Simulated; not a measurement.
Run report: C2H7Al, molecular dynamics (part 1 of 3)

- system: C2H7Al
- method: RKS PBE/def2-SVP

It belongs to a series of runs on one base structure; here: dynamics from the start. Figures and captions count atoms from 1; the log counts them from 0 in places.

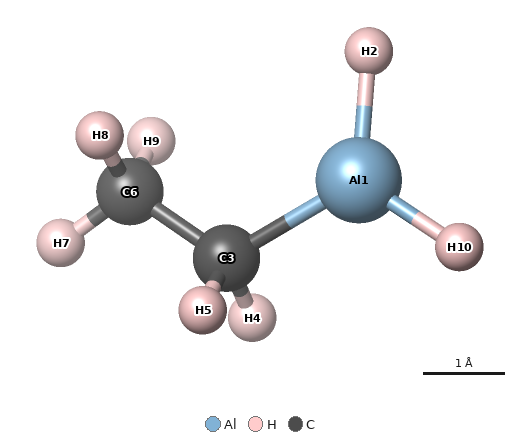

Fig. 1: The starting structure (ball-and-stick view, seen at a tilt; atoms are numbered from 1 in the order of the input). Sticks mark near contacts. Bond lengths as drawn: Al–C 1.98 Å, Al–H 1.61 Å, C–C 1.54 Å and C–H 1.11 to 1.12 Å.

Input
```yaml
crystal:
  periodic: [false, false, false]
  atoms:
    - { symbol: Al, position_ang: [-0.103441, 0.09882, -0.066552] }
    - { symbol: H, position_ang: [-0.329366, 0.743696, 1.388604] }
    - { symbol: C, position_ang: [1.687008, 0.021869, -0.899321] }
    - { symbol: H, position_ang: [1.890697, -1.059733, -1.090025] }
    - { symbol: H, position_ang: [1.588839, 0.447942, -1.925772] }
    - { symbol: C, position_ang: [2.862834, 0.668465, -0.15015] }
    - { symbol: H, position_ang: [3.828031, 0.544367, -0.686059] }
    - { symbol: H, position_ang: [2.712357, 1.758612, -0.006977] }
    - { symbol: H, position_ang: [2.998197, 0.234962, 0.862408] }
    - { symbol: H, position_ang: [-1.365055, -0.5106, -0.854258] }
basis:
  gaussian: { orbitals: def2-SVP }
hamiltonian:
  xc: pbe
md:
  timestep: 0.25
  n_steps: 250
  ensemble: nve
  temperature: 1000.0
  initial_velocities: maxwell_boltzmann
  seed: 600407
  masses: [{ species: H, mass: 3.016 }]
```

Run on 2 threads of Arm Neoverse V2, 24 GiB of memory available, shared host.

Run as:
```bash
dft run input.yaml --threads 2 --pin off --max-ram 3072MiB --backend cpu --events-out ev --progress --plain --runs-dir out
```

Output
```
Engine: dft, aarch64-unknown-linux-gnu
Functional definition: PBE
  parameter kappa = 0.804
  parameter beta = 0.06672455060314922
  exchange = pbe_x(kappa = kappa, mu = beta*pi^2/3)
  correlation = pbe_c(beta = beta)
915 factors; their error is unknown
mean field evaluation 1: about -8763.6355 eV, gradient 6.1e1 eV
mean field evaluation 2: about -8741.5489 eV, gradient 1.0e2 eV
mean field evaluation 4: about -8773.7157 eV, gradient 4.5e0 eV
mean field evaluation 8: about -8773.7772 eV, gradient 1.2e-1 eV
mean field evaluation 16: about -8773.7349 eV, gradient 9.2e-5 eV
mean field -8773.73490603 eV, -322.4288107453 hartree, gradient 9.9e-6 eV, S^2 0.000000; 0 other end points of the search recorded, 0 dependent functions left out
the calculation of the forces begins
reference -8773.73494430 eV, -322.4288121518 hartree; 16, 16 occupied and 65, 65 virtual orbitals, 915 factors
md step     0: t =     0.00 fs  T =  1000.0 K  F+E_penalty+E_count = -8773.73490603 eV  E_kin = 1.034080 eV  conserved = -8772.70082603 eV  (26 SCF iters)
these checks for a lower state are left out or cut short: starts, cluster_reference, orbital_swaps, neighbouring_geometries, increment
915 factors; their error is unknown
mean field -8773.73034583 eV, -322.4286431611 hartree, gradient 1.1e-5 eV, S^2 0.000000; 0 other end points of the search recorded, 0 dependent functions left out
the calculation of the forces begins
reference -8773.73038404 eV, -322.4286445656 hartree; 16, 16 occupied and 65, 65 virtual orbitals, 915 factors
md step     1: t =     0.25 fs  T =   995.6 K  F+E_penalty+E_count = -8773.73034583 eV  E_kin = 1.029554 eV  conserved = -8772.70079185 eV  (28 SCF iters)
[... from here on the SCF iterations and repeated set-up lines of each step are left out, up to the last step ...]
md step     2: t =     0.50 fs  T =   982.5 K  F+E_penalty+E_count = -8773.71671746 eV  E_kin = 1.015973 eV  conserved = -8772.70074453 eV  (28 SCF iters)
md step     3: t =     0.75 fs  T =   961.2 K  F+E_penalty+E_count = -8773.69467128 eV  E_kin = 0.993984 eV  conserved = -8772.70068678 eV  (28 SCF iters)
md step     4: t =     1.00 fs  T =   932.6 K  F+E_penalty+E_count = -8773.66503158 eV  E_kin = 0.964411 eV  conserved = -8772.70062098 eV  (28 SCF iters)
md step     5: t =     1.25 fs  T =   897.6 K  F+E_penalty+E_count = -8773.62875870 eV  E_kin = 0.928209 eV  conserved = -8772.70054955 eV  (28 SCF iters)
md step     6: t =     1.50 fs  T =   857.2 K  F+E_penalty+E_count = -8773.58691152 eV  E_kin = 0.886437 eV  conserved = -8772.70047466 eV  (28 SCF iters)
md step     7: t =     1.75 fs  T =   812.5 K  F+E_penalty+E_count = -8773.54061233 eV  E_kin = 0.840214 eV  conserved = -8772.70039843 eV  (28 SCF iters)
md step     8: t =     2.00 fs  T =   764.6 K  F+E_penalty+E_count = -8773.49101359 eV  E_kin = 0.790691 eV  conserved = -8772.70032276 eV  (28 SCF iters)
md step     9: t =     2.25 fs  T =   714.7 K  F+E_penalty+E_count = -8773.43926759 eV  E_kin = 0.739018 eV  conserved = -8772.70024937 eV  (28 SCF iters)
md step    10: t =     2.50 fs  T =   663.7 K  F+E_penalty+E_count = -8773.38649880 eV  E_kin = 0.686319 eV  conserved = -8772.70017976 eV  (28 SCF iters)
md step    11: t =     2.75 fs  T =   612.8 K  F+E_penalty+E_count = -8773.33377950 eV  E_kin = 0.633664 eV  conserved = -8772.70011522 eV  (28 SCF iters)
md step    12: t =     3.00 fs  T =   562.9 K  F+E_penalty+E_count = -8773.28210873 eV  E_kin = 0.582052 eV  conserved = -8772.70005680 eV  (29 SCF iters)
md step    13: t =     3.25 fs  T =   514.8 K  F+E_penalty+E_count = -8773.23239500 eV  E_kin = 0.532390 eV  conserved = -8772.70000530 eV  (29 SCF iters)
md step    14: t =     3.50 fs  T =   469.5 K  F+E_penalty+E_count = -8773.18544288 eV  E_kin = 0.485482 eV  conserved = -8772.69996123 eV  (29 SCF iters)
md step    15: t =     3.75 fs  T =   427.5 K  F+E_penalty+E_count = -8773.14194395 eV  E_kin = 0.442019 eV  conserved = -8772.69992511 eV  (29 SCF iters)
md step    16: t =     4.00 fs  T =   389.3 K  F+E_penalty+E_count = -8773.10247063 eV  E_kin = 0.402574 eV  conserved = -8772.69989644 eV  (29 SCF iters)
md step    17: t =     4.25 fs  T =   355.5 K  F+E_penalty+E_count = -8773.06747650 eV  E_kin = 0.367601 eV  conserved = -8772.69987528 eV  (29 SCF iters)
md step    18: t =     4.50 fs  T =   326.3 K  F+E_penalty+E_count = -8773.03729763 eV  E_kin = 0.337436 eV  conserved = -8772.69986132 eV  (27 SCF iters)
md step    19: t =     4.75 fs  T =   302.0 K  F+E_penalty+E_count = -8773.01215799 eV  E_kin = 0.312304 eV  conserved = -8772.69985386 eV  (21 SCF iters)
md step    20: t =     5.00 fs  T =   282.7 K  F+E_penalty+E_count = -8772.99217770 eV  E_kin = 0.292325 eV  conserved = -8772.69985241 eV  (21 SCF iters)
md step    21: t =     5.25 fs  T =   268.4 K  F+E_penalty+E_count = -8772.97738184 eV  E_kin = 0.277526 eV  conserved = -8772.69985624 eV  (21 SCF iters)
md step    22: t =     5.50 fs  T =   259.0 K  F+E_penalty+E_count = -8772.96771075 eV  E_kin = 0.267846 eV  conserved = -8772.69986473 eV  (22 SCF iters)
md step    23: t =     5.75 fs  T =   254.5 K  F+E_penalty+E_count = -8772.96303004 eV  E_kin = 0.263153 eV  conserved = -8772.69987741 eV  (22 SCF iters)
md step    24: t =     6.00 fs  T =   254.6 K  F+E_penalty+E_count = -8772.96313913 eV  E_kin = 0.263246 eV  conserved = -8772.69989342 eV  (29 SCF iters)
md step    25: t =     6.25 fs  T =   259.0 K  F+E_penalty+E_count = -8772.96778033 eV  E_kin = 0.267868 eV  conserved = -8772.69991265 eV  (29 SCF iters)
md step    26: t =     6.50 fs  T =   267.6 K  F+E_penalty+E_count = -8772.97664415 eV  E_kin = 0.276709 eV  conserved = -8772.69993476 eV  (29 SCF iters)
md step    27: t =     6.75 fs  T =   279.9 K  F+E_penalty+E_count = -8772.98937416 eV  E_kin = 0.289415 eV  conserved = -8772.69995958 eV  (29 SCF iters)
md step    28: t =     7.00 fs  T =   295.5 K  F+E_penalty+E_count = -8773.00556991 eV  E_kin = 0.305583 eV  conserved = -8772.69998714 eV  (29 SCF iters)
md step    29: t =     7.25 fs  T =   314.1 K  F+E_penalty+E_count = -8773.02478820 eV  E_kin = 0.324771 eV  conserved = -8772.70001755 eV  (29 SCF iters)
md step    30: t =     7.50 fs  T =   335.1 K  F+E_penalty+E_count = -8773.04654310 eV  E_kin = 0.346492 eV  conserved = -8772.70005077 eV  (30 SCF iters)
md step    31: t =     7.75 fs  T =   358.0 K  F+E_penalty+E_count = -8773.07030602 eV  E_kin = 0.370219 eV  conserved = -8772.70008693 eV  (28 SCF iters)
md step    32: t =     8.00 fs  T =   382.3 K  F+E_penalty+E_count = -8773.09550517 eV  E_kin = 0.395379 eV  conserved = -8772.70012593 eV  (28 SCF iters)
md step    33: t =     8.25 fs  T =   407.5 K  F+E_penalty+E_count = -8773.12152667 eV  E_kin = 0.421359 eV  conserved = -8772.70016806 eV  (28 SCF iters)
md step    34: t =     8.50 fs  T =   432.8 K  F+E_penalty+E_count = -8773.14771565 eV  E_kin = 0.447503 eV  conserved = -8772.70021311 eV  (28 SCF iters)
md step    35: t =     8.75 fs  T =   457.5 K  F+E_penalty+E_count = -8773.17338042 eV  E_kin = 0.473120 eV  conserved = -8772.70026043 eV  (28 SCF iters)
md step    36: t =     9.00 fs  T =   481.1 K  F+E_penalty+E_count = -8773.19780033 eV  E_kin = 0.497491 eV  conserved = -8772.70030979 eV  (28 SCF iters)
md step    37: t =     9.25 fs  T =   502.7 K  F+E_penalty+E_count = -8773.22023496 eV  E_kin = 0.519875 eV  conserved = -8772.70036016 eV  (28 SCF iters)
md step    38: t =     9.50 fs  T =   521.7 K  F+E_penalty+E_count = -8773.23993938 eV  E_kin = 0.539529 eV  conserved = -8772.70041028 eV  (28 SCF iters)
md step    39: t =     9.75 fs  T =   537.4 K  F+E_penalty+E_count = -8773.25618316 eV  E_kin = 0.555724 eV  conserved = -8772.70045883 eV  (27 SCF iters)
md step    40: t =    10.00 fs  T =   549.1 K  F+E_penalty+E_count = -8773.26827373 eV  E_kin = 0.567770 eV  conserved = -8772.70050394 eV  (28 SCF iters)
md step    41: t =    10.25 fs  T =   556.1 K  F+E_penalty+E_count = -8773.27558481 eV  E_kin = 0.575041 eV  conserved = -8772.70054339 eV  (30 SCF iters)
md step    42: t =    10.50 fs  T =   558.0 K  F+E_penalty+E_count = -8773.27758936 eV  E_kin = 0.577014 eV  conserved = -8772.70057512 eV  (30 SCF iters)
md step    43: t =    10.75 fs  T =   554.4 K  F+E_penalty+E_count = -8773.27389434 eV  E_kin = 0.573298 eV  conserved = -8772.70059648 eV  (30 SCF iters)
md step    44: t =    11.00 fs  T =   545.1 K  F+E_penalty+E_count = -8773.26427864 eV  E_kin = 0.563674 eV  conserved = -8772.70060493 eV  (30 SCF iters)
md step    45: t =    11.25 fs  T =   530.1 K  F+E_penalty+E_count = -8773.24872963 eV  E_kin = 0.548131 eV  conserved = -8772.70059827 eV  (29 SCF iters)
md step    46: t =    11.50 fs  T =   509.5 K  F+E_penalty+E_count = -8773.22747616 eV  E_kin = 0.526902 eV  conserved = -8772.70057463 eV  (29 SCF iters)
md step    47: t =    11.75 fs  T =   484.0 K  F+E_penalty+E_count = -8773.20101474 eV  E_kin = 0.500482 eV  conserved = -8772.70053283 eV  (29 SCF iters)
md step    48: t =    12.00 fs  T =   454.2 K  F+E_penalty+E_count = -8773.17012500 eV  E_kin = 0.469652 eV  conserved = -8772.70047258 eV  (29 SCF iters)
md step    49: t =    12.25 fs  T =   421.1 K  F+E_penalty+E_count = -8773.13587047 eV  E_kin = 0.435476 eV  conserved = -8772.70039480 eV  (29 SCF iters)
md step    50: t =    12.50 fs  T =   386.1 K  F+E_penalty+E_count = -8773.09958144 eV  E_kin = 0.399280 eV  conserved = -8772.70030170 eV  (29 SCF iters)
md step    51: t =    12.75 fs  T =   350.7 K  F+E_penalty+E_count = -8773.06281717 eV  E_kin = 0.362620 eV  conserved = -8772.70019694 eV  (29 SCF iters)
md step    52: t =    13.00 fs  T =   316.4 K  F+E_penalty+E_count = -8773.02730666 eV  E_kin = 0.327221 eV  conserved = -8772.70008553 eV  (29 SCF iters)
md step    53: t =    13.25 fs  T =   285.2 K  F+E_penalty+E_count = -8772.99486892 eV  E_kin = 0.294895 eV  conserved = -8772.69997360 eV  (29 SCF iters)
md step    54: t =    13.50 fs  T =   258.6 K  F+E_penalty+E_count = -8772.96731647 eV  E_kin = 0.267448 eV  conserved = -8772.69986804 eV  (29 SCF iters)
md step    55: t =    13.75 fs  T =   238.4 K  F+E_penalty+E_count = -8772.94634807 eV  E_kin = 0.246572 eV  conserved = -8772.69977593 eV  (29 SCF iters)
md step    56: t =    14.00 fs  T =   226.0 K  F+E_penalty+E_count = -8772.93343910 eV  E_kin = 0.233735 eV  conserved = -8772.69970389 eV  (29 SCF iters)
md step    57: t =    14.25 fs  T =   222.5 K  F+E_penalty+E_count = -8772.92973912 eV  E_kin = 0.230082 eV  conserved = -8772.69965749 eV  (29 SCF iters)
md step    58: t =    14.50 fs  T =   228.6 K  F+E_penalty+E_count = -8772.93598683 eV  E_kin = 0.236346 eV  conserved = -8772.69964057 eV  (27 SCF iters)
md step    59: t =    14.75 fs  T =   244.5 K  F+E_penalty+E_count = -8772.95245097 eV  E_kin = 0.252796 eV  conserved = -8772.69965485 eV  (21 SCF iters)
md step    60: t =    15.00 fs  T =   270.0 K  F+E_penalty+E_count = -8772.97890392 eV  E_kin = 0.279204 eV  conserved = -8772.69969979 eV  (29 SCF iters)
md step    61: t =    15.25 fs  T =   304.5 K  F+E_penalty+E_count = -8773.01463077 eV  E_kin = 0.314858 eV  conserved = -8772.69977252 eV  (30 SCF iters)
md step    62: t =    15.50 fs  T =   346.8 K  F+E_penalty+E_count = -8773.05847316 eV  E_kin = 0.358605 eV  conserved = -8772.69986824 eV  (29 SCF iters)
md step    63: t =    15.75 fs  T =   395.4 K  F+E_penalty+E_count = -8773.10890328 eV  E_kin = 0.408923 eV  conserved = -8772.69998070 eV  (29 SCF iters)
md step    64: t =    16.00 fs  T =   448.7 K  F+E_penalty+E_count = -8773.16412030 eV  E_kin = 0.464017 eV  conserved = -8772.70010285 eV  (29 SCF iters)
md step    65: t =    16.25 fs  T =   504.7 K  F+E_penalty+E_count = -8773.22215979 eV  E_kin = 0.521932 eV  conserved = -8772.70022744 eV  (29 SCF iters)
md step    66: t =    16.50 fs  T =   561.5 K  F+E_penalty+E_count = -8773.28100611 eV  E_kin = 0.580658 eV  conserved = -8772.70034779 eV  (29 SCF iters)
md step    67: t =    16.75 fs  T =   617.2 K  F+E_penalty+E_count = -8773.33869801 eV  E_kin = 0.638240 eV  conserved = -8772.70045788 eV  (28 SCF iters)
md step    68: t =    17.00 fs  T =   670.0 K  F+E_penalty+E_count = -8773.39342124 eV  E_kin = 0.692868 eV  conserved = -8772.70055323 eV  (27 SCF iters)
md step    69: t =    17.25 fs  T =   718.5 K  F+E_penalty+E_count = -8773.44358126 eV  E_kin = 0.742951 eV  conserved = -8772.70063071 eV  (28 SCF iters)
md step    70: t =    17.50 fs  T =   761.2 K  F+E_penalty+E_count = -8773.48785483 eV  E_kin = 0.787166 eV  conserved = -8772.70068858 eV  (28 SCF iters)
md step    71: t =    17.75 fs  T =   797.3 K  F+E_penalty+E_count = -8773.52521969 eV  E_kin = 0.824493 eV  conserved = -8772.70072642 eV  (28 SCF iters)
md step    72: t =    18.00 fs  T =   826.1 K  F+E_penalty+E_count = -8773.55496419 eV  E_kin = 0.854219 eV  conserved = -8772.70074491 eV  (27 SCF iters)
md step    73: t =    18.25 fs  T =   847.1 K  F+E_penalty+E_count = -8773.57667972 eV  E_kin = 0.875934 eV  conserved = -8772.70074560 eV  (27 SCF iters)
md step    74: t =    18.50 fs  T =   860.2 K  F+E_penalty+E_count = -8773.59023969 eV  E_kin = 0.889509 eV  conserved = -8772.70073054 eV  (28 SCF iters)
md step    75: t =    18.75 fs  T =   865.6 K  F+E_penalty+E_count = -8773.59576916 eV  E_kin = 0.895067 eV  conserved = -8772.70070222 eV  (28 SCF iters)
md step    76: t =    19.00 fs  T =   863.5 K  F+E_penalty+E_count = -8773.59360858 eV  E_kin = 0.892945 eV  conserved = -8772.70066324 eV  (28 SCF iters)
md step    77: t =    19.25 fs  T =   854.5 K  F+E_penalty+E_count = -8773.58427490 eV  E_kin = 0.883659 eV  conserved = -8772.70061607 eV  (28 SCF iters)
md step    78: t =    19.50 fs  T =   839.3 K  F+E_penalty+E_count = -8773.56842316 eV  E_kin = 0.867860 eV  conserved = -8772.70056312 eV  (27 SCF iters)
md step    79: t =    19.75 fs  T =   818.4 K  F+E_penalty+E_count = -8773.54680959 eV  E_kin = 0.846303 eV  conserved = -8772.70050640 eV  (28 SCF iters)
md step    80: t =    20.00 fs  T =   792.8 K  F+E_penalty+E_count = -8773.52025879 eV  E_kin = 0.819811 eV  conserved = -8772.70044795 eV  (28 SCF iters)
md step    81: t =    20.25 fs  T =   763.2 K  F+E_penalty+E_count = -8773.48963366 eV  E_kin = 0.789244 eV  conserved = -8772.70038925 eV  (29 SCF iters)
md step    82: t =    20.50 fs  T =   730.6 K  F+E_penalty+E_count = -8773.45581056 eV  E_kin = 0.755479 eV  conserved = -8772.70033164 eV  (29 SCF iters)
md step    83: t =    20.75 fs  T =   695.7 K  F+E_penalty+E_count = -8773.41965782 eV  E_kin = 0.719382 eV  conserved = -8772.70027616 eV  (29 SCF iters)
md step    84: t =    21.00 fs  T =   659.3 K  F+E_penalty+E_count = -8773.38201820 eV  E_kin = 0.681795 eV  conserved = -8772.70022366 eV  (29 SCF iters)
md step    85: t =    21.25 fs  T =   622.3 K  F+E_penalty+E_count = -8773.34369451 eV  E_kin = 0.643520 eV  conserved = -8772.70017483 eV  (29 SCF iters)
md step    86: t =    21.50 fs  T =   585.4 K  F+E_penalty+E_count = -8773.30543806 eV  E_kin = 0.605308 eV  conserved = -8772.70013005 eV  (29 SCF iters)
md step    87: t =    21.75 fs  T =   549.1 K  F+E_penalty+E_count = -8773.26793999 eV  E_kin = 0.567850 eV  conserved = -8772.70008990 eV  (29 SCF iters)
md step    88: t =    22.00 fs  T =   514.2 K  F+E_penalty+E_count = -8773.23182390 eV  E_kin = 0.531769 eV  conserved = -8772.70005455 eV  (29 SCF iters)
md step    89: t =    22.25 fs  T =   481.2 K  F+E_penalty+E_count = -8773.19764134 eV  E_kin = 0.497617 eV  conserved = -8772.70002415 eV  (29 SCF iters)
md step    90: t =    22.50 fs  T =   450.5 K  F+E_penalty+E_count = -8773.16586866 eV  E_kin = 0.465870 eV  conserved = -8772.69999874 eV  (29 SCF iters)
md step    91: t =    22.75 fs  T =   422.5 K  F+E_penalty+E_count = -8773.13690560 eV  E_kin = 0.436927 eV  conserved = -8772.69997819 eV  (29 SCF iters)
md step    92: t =    23.00 fs  T =   397.6 K  F+E_penalty+E_count = -8773.11107573 eV  E_kin = 0.411113 eV  conserved = -8772.69996251 eV  (29 SCF iters)
md step    93: t =    23.25 fs  T =   375.9 K  F+E_penalty+E_count = -8773.08862762 eV  E_kin = 0.388676 eV  conserved = -8772.69995142 eV  (29 SCF iters)
md step    94: t =    23.50 fs  T =   357.6 K  F+E_penalty+E_count = -8773.06973793 eV  E_kin = 0.369793 eV  conserved = -8772.69994466 eV  (29 SCF iters)
md step    95: t =    23.75 fs  T =   342.9 K  F+E_penalty+E_count = -8773.05451505 eV  E_kin = 0.354573 eV  conserved = -8772.69994185 eV  (29 SCF iters)
md step    96: t =    24.00 fs  T =   331.8 K  F+E_penalty+E_count = -8773.04300370 eV  E_kin = 0.343061 eV  conserved = -8772.69994282 eV  (29 SCF iters)
md step    97: t =    24.25 fs  T =   324.2 K  F+E_penalty+E_count = -8773.03518925 eV  E_kin = 0.335242 eV  conserved = -8772.69994716 eV  (27 SCF iters)
md step    98: t =    24.50 fs  T =   320.1 K  F+E_penalty+E_count = -8773.03100278 eV  E_kin = 0.331048 eV  conserved = -8772.69995466 eV  (29 SCF iters)
md step    99: t =    24.75 fs  T =   319.5 K  F+E_penalty+E_count = -8773.03032524 eV  E_kin = 0.330360 eV  conserved = -8772.69996511 eV  (29 SCF iters)
md step   100: t =    25.00 fs  T =   322.0 K  F+E_penalty+E_count = -8773.03299105 eV  E_kin = 0.333013 eV  conserved = -8772.69997822 eV  (29 SCF iters)
md step   101: t =    25.25 fs  T =   327.6 K  F+E_penalty+E_count = -8773.03879146 eV  E_kin = 0.338798 eV  conserved = -8772.69999393 eV  (29 SCF iters)
md step   102: t =    25.50 fs  T =   336.0 K  F+E_penalty+E_count = -8773.04747653 eV  E_kin = 0.347464 eV  conserved = -8772.70001219 eV  (29 SCF iters)
md step   103: t =    25.75 fs  T =   346.9 K  F+E_penalty+E_count = -8773.05875660 eV  E_kin = 0.358724 eV  conserved = -8772.70003308 eV  (29 SCF iters)
md step   104: t =    26.00 fs  T =   360.0 K  F+E_penalty+E_count = -8773.07230271 eV  E_kin = 0.372246 eV  conserved = -8772.70005639 eV  (28 SCF iters)
md step   105: t =    26.25 fs  T =   374.9 K  F+E_penalty+E_count = -8773.08774772 eV  E_kin = 0.387665 eV  conserved = -8772.70008235 eV  (29 SCF iters)
md step   106: t =    26.50 fs  T =   391.2 K  F+E_penalty+E_count = -8773.10468602 eV  E_kin = 0.404575 eV  conserved = -8772.70011093 eV  (29 SCF iters)
md step   107: t =    26.75 fs  T =   408.6 K  F+E_penalty+E_count = -8773.12267449 eV  E_kin = 0.422532 eV  conserved = -8772.70014207 eV  (29 SCF iters)
md step   108: t =    27.00 fs  T =   426.5 K  F+E_penalty+E_count = -8773.14123408 eV  E_kin = 0.441058 eV  conserved = -8772.70017567 eV  (29 SCF iters)
md step   109: t =    27.25 fs  T =   444.5 K  F+E_penalty+E_count = -8773.15985264 eV  E_kin = 0.459641 eV  conserved = -8772.70021151 eV  (29 SCF iters)
md step   110: t =    27.50 fs  T =   462.0 K  F+E_penalty+E_count = -8773.17798963 eV  E_kin = 0.477740 eV  conserved = -8772.70024917 eV  (29 SCF iters)
md step   111: t =    27.75 fs  T =   478.5 K  F+E_penalty+E_count = -8773.19508318 eV  E_kin = 0.494795 eV  conserved = -8772.70028811 eV  (29 SCF iters)
md step   112: t =    28.00 fs  T =   493.4 K  F+E_penalty+E_count = -8773.21055974 eV  E_kin = 0.510232 eV  conserved = -8772.70032754 eV  (30 SCF iters)
md step   113: t =    28.25 fs  T =   506.2 K  F+E_penalty+E_count = -8773.22384704 eV  E_kin = 0.523480 eV  conserved = -8772.70036660 eV  (29 SCF iters)
md step   114: t =    28.50 fs  T =   516.4 K  F+E_penalty+E_count = -8773.23438958 eV  E_kin = 0.533986 eV  conserved = -8772.70040383 eV  (29 SCF iters)
md step   115: t =    28.75 fs  T =   523.4 K  F+E_penalty+E_count = -8773.24166860 eV  E_kin = 0.541231 eV  conserved = -8772.70043791 eV  (29 SCF iters)
md step   116: t =    29.00 fs  T =   526.8 K  F+E_penalty+E_count = -8773.24522398 eV  E_kin = 0.544757 eV  conserved = -8772.70046728 eV  (26 SCF iters)
md step   117: t =    29.25 fs  T =   526.3 K  F+E_penalty+E_count = -8773.24467901 eV  E_kin = 0.544189 eV  conserved = -8772.70049016 eV  (29 SCF iters)
md step   118: t =    29.50 fs  T =   521.5 K  F+E_penalty+E_count = -8773.23976690 eV  E_kin = 0.539262 eV  conserved = -8772.70050478 eV  (29 SCF iters)
md step   119: t =    29.75 fs  T =   512.4 K  F+E_penalty+E_count = -8773.23035752 eV  E_kin = 0.529848 eV  conserved = -8772.70050941 eV  (30 SCF iters)
md step   120: t =    30.00 fs  T =   499.0 K  F+E_penalty+E_count = -8773.21648295 eV  E_kin = 0.515980 eV  conserved = -8772.70050260 eV  (29 SCF iters)
```

Cost: the PBE/def2-SVP dynamics run behind this (10 atoms in its input) needed 4.1 min of wall time on 2 threads of Arm Neoverse V2. The machine was shared, so the time is rough. The program was a development build.
